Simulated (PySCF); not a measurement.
**PH3: NMR shifts at several levels of theory**

How much do the NMR shifts of PH3 (`P`) depend on the level of theory, and what does each level cost?

The runs use PySCF 2.14.0, with density-fitted response routines of our own; the level of theory stands in each step. All values are computed, except where a source is named. Atoms are numbered from 0 throughout.

### 1 The starting structure

4 atoms, charge 0, multiplicity 1; geometry from: GFN2-xTB.

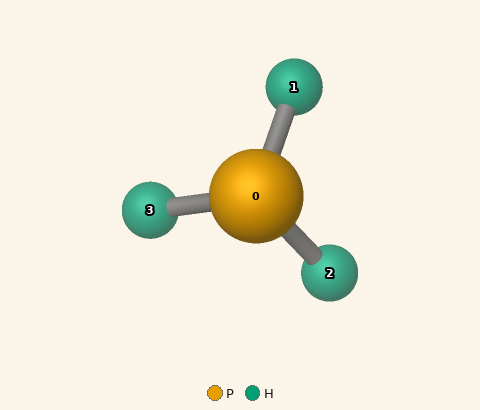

As it starts; phosphorus amber, hydrogen teal, atoms numbered.

### 2 NMR shieldings: WP04/6-311+G(2d,p)

Job settings and geometry (Å):

```
{"job": {"kind": "nmr", "xc": "WP04", "basis": "6-311+G(2d,p)", "pop": false}, "charge": 0, "multiplicity": 1}
P     -0.001477     0.003466     0.570380
H     -0.558658     1.008622    -0.205648
H      1.158342    -0.016325    -0.189555
H     -0.587973    -0.990990    -0.198030
```

With the program's defaults for keys left out, this is: GIAO WP04/6-311+G(2d,p) NMR shielding, non-relativistic, gas phase.

Run with:

```bash
$ OMP_NUM_THREADS=1 python probes_run.py task.json out
```

This one command runs all jobs of the session in turn.

The log of the run:

```text
coarse grid: 3488 points
cycle   1  E = -346.8665277015  dE = -1.490e-01  |g| = 1.923e-01  |ddm| = 1.324e+00
cycle   2  E = -346.8695000635  dE = -2.972e-03  |g| = 1.724e-01  |ddm| = 3.918e-01
cycle   3  E = -346.8754937073  dE = -5.994e-03  |g| = 9.802e-03  |ddm| = 1.624e-01
cycle   4  E = -346.8755199041  dE = -2.620e-05  |g| = 5.227e-03  |ddm| = 1.401e-02
cycle   5  E = -346.8755291585  dE = -9.254e-06  |g| = 3.247e-04  |ddm| = 4.524e-03
final grid: 28048 points
cycle   6  E = -346.8742018990  dE = -4.530e-06  |g| = 1.115e-03  |ddm| = 5.197e-03
cycle   7  E = -346.8742019310  dE = -3.199e-08  |g| = 6.628e-04  |ddm| = 8.046e-04
cycle   8  E = -346.8742019793  dE = -4.826e-08  |g| = 9.832e-05  |ddm| = 5.107e-04
cycle   9  E = -346.8742019822  dE = -2.960e-09  |g| = 1.799e-05  |ddm| = 1.258e-04
cycle  10  E = -346.8742019823  dE = -1.110e-10  |g| = 1.991e-06  |ddm| = 1.854e-05
converged SCF energy = -346.8742019823

GIAO shielding tensors (ppm)
atom      isotropic    diamagn.    paramagn.     s11        s22        s33       span
  0 P      549.941     970.081    -420.140    514.939    567.420    567.465     52.526
  1 H       30.999      30.800       0.199     26.983     28.223     37.790     10.806
  2 H       30.998      30.798       0.200     26.983     28.222     37.789     10.806
  3 H       30.996      30.797       0.200     26.981     28.221     37.787     10.806
```

Run time: 0.6 s. Hardware: 1 thread, shared host.

Shifts follow as δ = σ(reference) − σ, with reference shieldings (ppm) from runs at the same level and on the same kind of geometry: 1H TMS 32.38, 31P PH3 549.9. The references are single molecules in the gas phase, so shifts against H2O, NH3, PH3, H3PO4 or CFCl3 are not on the usual liquid scales and can be off by tens of ppm. This molecule is itself the reference for 31P, where its shift is zero by definition. Atoms listed in one row are averaged.

| atoms | environment | σ (ppm) | δ (ppm) |
| --- | --- | --- | --- |
| H1, H2, H3 | hydrogen on a phosphorus | 31.00 | 1.38 |
| P0 | phosphorus bonded to 3 H | 549.9 | 0.0 |

### 3 Nuclear shieldings: B97-2/6-311+G(2d,p)

Job settings and geometry (Å):

```
{"job": {"kind": "nmr", "xc": "B97-2", "basis": "6-311+G(2d,p)", "pop": false}, "charge": 0, "multiplicity": 1}
P     -0.001477     0.003466     0.570380
H     -0.558658     1.008622    -0.205648
H      1.158342    -0.016325    -0.189555
H     -0.587973    -0.990990    -0.198030
```

Level: GIAO B97-2/6-311+G(2d,p) NMR shielding, non-relativistic, gas phase.

The log of the run:

```text
coarse grid: 3488 points
cycle   1  E = -343.1669271783  dE = -1.509e-01  |g| = 1.139e-01  |ddm| = 1.284e+00
cycle   2  E = -343.1685514076  dE = -1.624e-03  |g| = 5.926e-02  |ddm| = 2.028e-01
cycle   3  E = -343.1696273240  dE = -1.076e-03  |g| = 2.361e-02  |ddm| = 8.845e-02
cycle   4  E = -343.1697288349  dE = -1.015e-04  |g| = 1.742e-03  |ddm| = 1.924e-02
cycle   5  E = -343.1697293987  dE = -5.637e-07  |g| = 4.566e-04  |ddm| = 1.660e-03
final grid: 28048 points
cycle   6  E = -343.1712255546  dE = -7.003e-06  |g| = 1.712e-03  |ddm| = 8.522e-03
cycle   7  E = -343.1712258425  dE = -2.879e-07  |g| = 9.841e-04  |ddm| = 2.598e-03
cycle   8  E = -343.1712261342  dE = -2.917e-07  |g| = 3.168e-04  |ddm| = 1.350e-03
cycle   9  E = -343.1712261492  dE = -1.503e-08  |g| = 1.748e-05  |ddm| = 2.227e-04
cycle  10  E = -343.1712261493  dE = -7.952e-11  |g| = 5.197e-06  |ddm| = 1.945e-05
converged SCF energy = -343.1712261493

GIAO shielding tensors (ppm)
atom      isotropic    diamagn.    paramagn.     s11        s22        s33       span
  0 P      601.842     966.681    -364.838    554.865    625.311    625.352     70.487
  1 H       30.535      30.006       0.528     26.230     27.380     37.994     11.764
  2 H       30.534      30.005       0.529     26.229     27.379     37.994     11.764
  3 H       30.532      30.003       0.529     26.228     27.378     37.991     11.764
```

Run time: 0.6 s. Hardware: 1 thread, shared host.

In short: δ P0 0.0, H1 1.56 ppm (means over like atoms).

### 4 Shielding tensors: BHandHLYP/6-311+G(2d,p)

Job settings and geometry (Å):

```
{"job": {"kind": "nmr", "xc": "BHandHLYP", "basis": "6-311+G(2d,p)", "pop": false}, "charge": 0, "multiplicity": 1}
P     -0.001477     0.003466     0.570380
H     -0.558658     1.008622    -0.205648
H      1.158342    -0.016325    -0.189555
H     -0.587973    -0.990990    -0.198030
```

With the program's defaults for keys left out, this is: GIAO BHandHLYP/6-311+G(2d,p) NMR shielding, non-relativistic, gas phase.

The log of the run:

```text
coarse grid: 3488 points
cycle   1  E = -343.1415441078  dE = -1.781e-01  |g| = 1.152e-01  |ddm| = 1.277e+00
cycle   2  E = -343.1452993494  dE = -3.755e-03  |g| = 3.424e-02  |ddm| = 1.413e-01
cycle   3  E = -343.1456651145  dE = -3.658e-04  |g| = 1.171e-02  |ddm| = 4.236e-02
cycle   4  E = -343.1457107798  dE = -4.567e-05  |g| = 3.724e-03  |ddm| = 1.441e-02
cycle   5  E = -343.1457139547  dE = -3.175e-06  |g| = 2.516e-04  |ddm| = 3.809e-03
final grid: 28048 points
cycle   6  E = -343.1448491069  dE = -8.891e-07  |g| = 3.549e-04  |ddm| = 2.674e-03
cycle   7  E = -343.1448491339  dE = -2.700e-08  |g| = 1.992e-04  |ddm| = 6.436e-04
cycle   8  E = -343.1448491426  dE = -8.714e-09  |g| = 2.405e-05  |ddm| = 2.004e-04
cycle   9  E = -343.1448491427  dE = -1.028e-10  |g| = 4.885e-06  |ddm| = 2.557e-05
converged SCF energy = -343.1448491427

GIAO shielding tensors (ppm)
atom      isotropic    diamagn.    paramagn.     s11        s22        s33       span
  0 P      595.131     965.707    -370.576    553.000    616.175    616.217     63.217
  1 H       30.605      30.240       0.366     26.343     27.457     38.016     11.673
  2 H       30.605      30.239       0.366     26.343     27.457     38.016     11.673
  3 H       30.603      30.237       0.366     26.341     27.456     38.013     11.672
```

It took 0.6 s on 1 thread, shared host.

In short: δ P0 0.0, H1 1.60 ppm (means over like atoms).

### 5 NMR shieldings: CAM-B3LYP/6-311+G(2d,p)

Job settings and geometry (Å):

```
{"job": {"kind": "nmr", "xc": "CAM-B3LYP", "basis": "6-311+G(2d,p)", "pop": false}, "charge": 0, "multiplicity": 1}
P     -0.001477     0.003466     0.570380
H     -0.558658     1.008622    -0.205648
H      1.158342    -0.016325    -0.189555
H     -0.587973    -0.990990    -0.198030
```

Level: GIAO CAM-B3LYP/6-311+G(2d,p) NMR shielding, non-relativistic, gas phase.

The log of the run:

```text
coarse grid: 3488 points
cycle   1  E = -343.1522317856  dE = -1.853e-01  |g| = 1.294e-01  |ddm| = 1.278e+00
cycle   2  E = -343.1556031750  dE = -3.371e-03  |g| = 4.106e-02  |ddm| = 1.478e-01
cycle   3  E = -343.1560680334  dE = -4.649e-04  |g| = 1.235e-02  |ddm| = 4.507e-02
cycle   4  E = -343.1561124852  dE = -4.445e-05  |g| = 4.398e-03  |ddm| = 1.477e-02
cycle   5  E = -343.1561169292  dE = -4.444e-06  |g| = 3.508e-04  |ddm| = 4.673e-03
final grid: 28048 points
cycle   6  E = -343.1549189433  dE = -1.282e-06  |g| = 3.724e-04  |ddm| = 2.836e-03
cycle   7  E = -343.1549189689  dE = -2.566e-08  |g| = 1.262e-04  |ddm| = 5.785e-04
cycle   8  E = -343.1549189736  dE = -4.658e-09  |g| = 5.431e-05  |ddm| = 1.896e-04
cycle   9  E = -343.1549189740  dE = -4.435e-10  |g| = 5.773e-06  |ddm| = 4.122e-05
converged SCF energy = -343.1549189740

GIAO shielding tensors (ppm)
atom      isotropic    diamagn.    paramagn.     s11        s22        s33       span
  0 P      593.414     966.261    -372.847    546.195    617.002    617.045     70.850
  1 H       30.554      30.122       0.433     26.287     27.415     37.961     11.675
  2 H       30.554      30.121       0.434     26.286     27.415     37.961     11.675
  3 H       30.552      30.119       0.434     26.285     27.414     37.958     11.674
```

Run time: 0.7 s. Hardware: 1 thread, shared host.

In short: δ P0 0.0, H1 1.55 ppm (means over like atoms).

### 6 Nuclear shieldings: wB97X-D/6-311+G(2d,p)

Job settings and geometry (Å):

```
{"job": {"kind": "nmr", "xc": "wB97X-D", "basis": "6-311+G(2d,p)", "pop": false}, "charge": 0, "multiplicity": 1}
P     -0.001477     0.003466     0.570380
H     -0.558658     1.008622    -0.205648
H      1.158342    -0.016325    -0.189555
H     -0.587973    -0.990990    -0.198030
```

Level: GIAO wB97X-D/6-311+G(2d,p) NMR shielding, non-relativistic, gas phase.

The log of the run:

```text
coarse grid: 3488 points
cycle   1  E = -343.1399739038  dE = -1.994e-01  |g| = 1.367e-01  |ddm| = 1.278e+00
cycle   2  E = -343.1446741369  dE = -4.700e-03  |g| = 4.479e-02  |ddm| = 1.585e-01
cycle   3  E = -343.1452332025  dE = -5.591e-04  |g| = 1.014e-02  |ddm| = 4.192e-02
cycle   4  E = -343.1452795457  dE = -4.634e-05  |g| = 4.731e-03  |ddm| = 1.538e-02
cycle   5  E = -343.1452861699  dE = -6.624e-06  |g| = 5.018e-04  |ddm| = 6.110e-03
final grid: 28048 points
cycle   6  E = -343.1482020315  dE = -1.490e-05  |g| = 1.516e-03  |ddm| = 8.814e-03
cycle   7  E = -343.1482025834  dE = -5.519e-07  |g| = 3.752e-04  |ddm| = 1.861e-03
cycle   8  E = -343.1482026412  dE = -5.775e-08  |g| = 1.571e-04  |ddm| = 5.553e-04
cycle   9  E = -343.1482026487  dE = -7.502e-09  |g| = 4.429e-05  |ddm| = 2.021e-04
cycle  10  E = -343.1482026497  dE = -9.812e-10  |g| = 5.669e-06  |ddm| = 9.619e-05
converged SCF energy = -343.1482026497

GIAO shielding tensors (ppm)
atom      isotropic    diamagn.    paramagn.     s11        s22        s33       span
  0 P      598.978     966.481    -367.503    551.002    622.936    622.994     71.992
  1 H       30.527      30.049       0.478     26.211     27.367     38.002     11.791
  2 H       30.524      30.047       0.477     26.209     27.363     38.000     11.791
  3 H       30.524      30.046       0.478     26.209     27.364     37.999     11.790
```

Run time: 0.7 s. Hardware: 1 thread, shared host.

This run: δ P0 0.0, H1 1.59 ppm (means over like atoms).

### 7 Nuclear shieldings: LC-wPBE/6-311+G(2d,p)

Job settings and geometry (Å):

```
{"job": {"kind": "nmr", "xc": "LC-wPBE", "basis": "6-311+G(2d,p)", "pop": false}, "charge": 0, "multiplicity": 1}
P     -0.001477     0.003466     0.570380
H     -0.558658     1.008622    -0.205648
H      1.158342    -0.016325    -0.189555
H     -0.587973    -0.990990    -0.198030
```

Method: GIAO LC-wPBE/6-311+G(2d,p) NMR shielding, non-relativistic, gas phase.

The log of the run:

```text
coarse grid: 3488 points
cycle   1  E = -343.0361210443  dE = -2.165e-01  |g| = 1.728e-01  |ddm| = 1.274e+00
cycle   2  E = -343.0428465531  dE = -6.726e-03  |g| = 4.909e-02  |ddm| = 1.312e-01
cycle   3  E = -343.0434086945  dE = -5.621e-04  |g| = 9.675e-03  |ddm| = 3.750e-02
cycle   4  E = -343.0434932202  dE = -8.453e-05  |g| = 2.167e-03  |ddm| = 1.966e-02
cycle   5  E = -343.0434974756  dE = -4.255e-06  |g| = 4.902e-04  |ddm| = 6.064e-03
final grid: 28048 points
cycle   6  E = -343.0480749071  dE = -1.555e-05  |g| = 6.153e-03  |ddm| = 1.041e-02
cycle   7  E = -343.0480761934  dE = -1.286e-06  |g| = 2.770e-03  |ddm| = 2.402e-03
cycle   8  E = -343.0480765671  dE = -3.738e-07  |g| = 7.906e-05  |ddm| = 1.032e-03
cycle   9  E = -343.0480765706  dE = -3.460e-09  |g| = 2.504e-05  |ddm| = 1.841e-04
cycle  10  E = -343.0480765710  dE = -3.705e-10  |g| = 5.052e-06  |ddm| = 7.830e-05
converged SCF energy = -343.0480765710

GIAO shielding tensors (ppm)
atom      isotropic    diamagn.    paramagn.     s11        s22        s33       span
  0 P      606.785     966.745    -359.960    558.416    630.948    630.991     72.575
  1 H       30.442      29.964       0.478     26.046     27.195     38.085     12.039
  2 H       30.442      29.963       0.479     26.046     27.194     38.085     12.039
  3 H       30.440      29.961       0.479     26.044     27.193     38.082     12.038
```

Wall time 0.9 s (1 thread, shared host).

In short: δ P0 0.0, H1 1.61 ppm (means over like atoms).

[end of part 1 of 2]
